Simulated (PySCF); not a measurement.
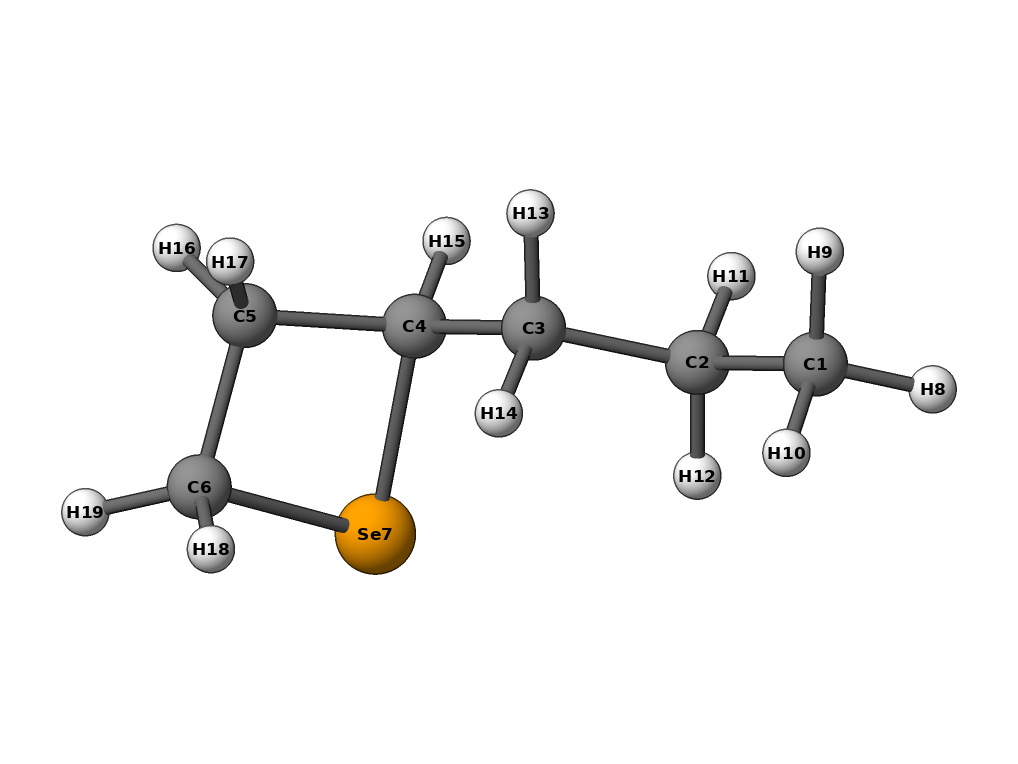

The questions are on Mulliken charges. The geometry was computed by an optimisation with PBE0-D3(BJ)/def2-SVP. No frequency run is at hand to confirm it as a minimum. Properties computed with PBE0/pcSseg-1 in acetonitrile (IEF-PCM) (PySCF 2.14.0).

Which atom carries the highest charge (most positive or least negative)?

Answer. H18, H19 (0.16 e).

And the lowest?

Answer. C4 (−0.34 e).

List the Mulliken charges.

```csv
atom,value (e)
C1,−0.28
C2,−0.28
C3,−0.14
C4,−0.34
C5,−0.14
C6,−0.23
Se7,−0.19
H8,0.12
H9,0.12
H10,0.11
H11,0.12
H12,0.12
H13,0.14
H14,0.12
H15,0.15
H16,0.14
H17,0.14
H18,0.16
H19,0.16
```

Mulliken values depend strongly on the basis set and can even reverse the polarity of a bond.

The PBE0/pcSseg-1 NMR shielding run behind this (19 atoms in its input) took 54 s of wall time on one thread (processor not recorded).
